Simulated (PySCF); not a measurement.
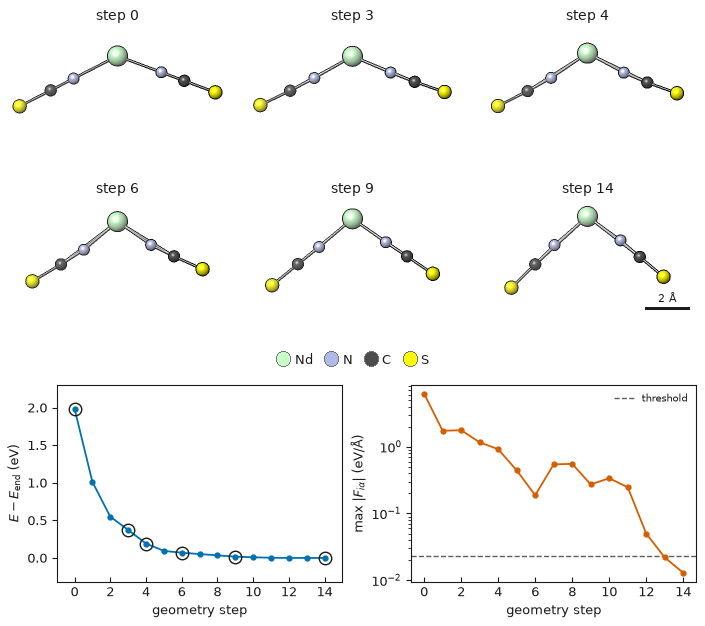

Frames of a relaxation of NdC2N2S2 (charge +2), marked on the history of the run. A ball-and-stick model, seen at a tilt.

These are results of PySCF 2.14.0, RKS PBE0, Nd lcecp-2-SVP with ECP48, N def2-SVP, C def2-SVP, S def2-SVP; non-relativistic Hamiltonian with scalar-relativistic core potentials; density fitting, not measurements.

The input:
```
mol = gto.M(atom='''
Nd     0.00000     0.00000    -0.74613
N      2.07340    -0.00000     0.18177
C      3.15960    -0.00000     0.66787
S      4.62910    -0.00000     1.32557
N     -2.07340     0.00000     0.18177
C     -3.15960     0.00000     0.66787
S     -4.62910     0.00000     1.32557''',
    basis={'Nd': 'lcecp-2-SVP', 'N': 'def2-SVP', 'C': 'def2-SVP', 'S': 'def2-SVP'},
    ecp={'Nd': 'lcecp-2-SVP'},
    charge=2, spin=0)
mf = dft.RKS(mol, xc='PBE0')
mf.grids.atom_grid = (50, 194)  # f atoms: at least (60, 302), unpruned
mf = mf.density_fit()  # Nd AutoAux, N def2-universal-JKFIT, C def2-universal-JKFIT, S def2-universal-JKFIT
mf.conv_tol = 1e-08; mf.max_cycle = 55
mf.kernel(dm0)
# quasi-Newton relaxation in Cartesian coordinates to a largest gradient under 0.00045 Eh/bohr, steps kept in the point group
```

Launched with:
```bash
OMP_NUM_THREADS=2 python run.py
```

Describe the path.

Answer. The largest moves after the best rigid fit, 1.13 Å, are those of S4 and S7. By element the largest moves are S 1.13 Å, C 0.69 Å, Nd 0.60 Å, N 0.58 Å. Near-neighbour distances that change, for instance: Nd1–N2 2.272 → 2.004 Å, Nd1–C3 3.462 → 3.251 Å, C3–S4 1.610 → 1.527 Å, N2–C3 1.190 → 1.249 Å. Bond angles that change, for instance: N2–Nd1–N5 131.8° → 102.5°, Nd1–N5–C6 180.0° → 175.5°. The energy falls by 1.987 eV in 14 geometry steps. Largest force component: 6.2 eV/Å at the start, 0.013 eV/Å at the end. From step 0 to 3: N and S atoms move most (0.27 Å), energy −1.614 eV. From step 3 to 4: Nd1 moves most (0.15 Å), energy −0.182 eV. From step 4 to 6: S atoms move most (0.24 Å), energy −0.123 eV. From step 6 to 9: S atoms move most (0.30 Å), energy −0.052 eV. From step 9 to 14: S atoms move most (0.24 Å), energy −0.017 eV.

Cost: the PySCF run behind this (7 atoms in its input) took 75 s on 2 threads of AMD EPYC 9R45 (Zen 5). The host was shared, so the time is rough.
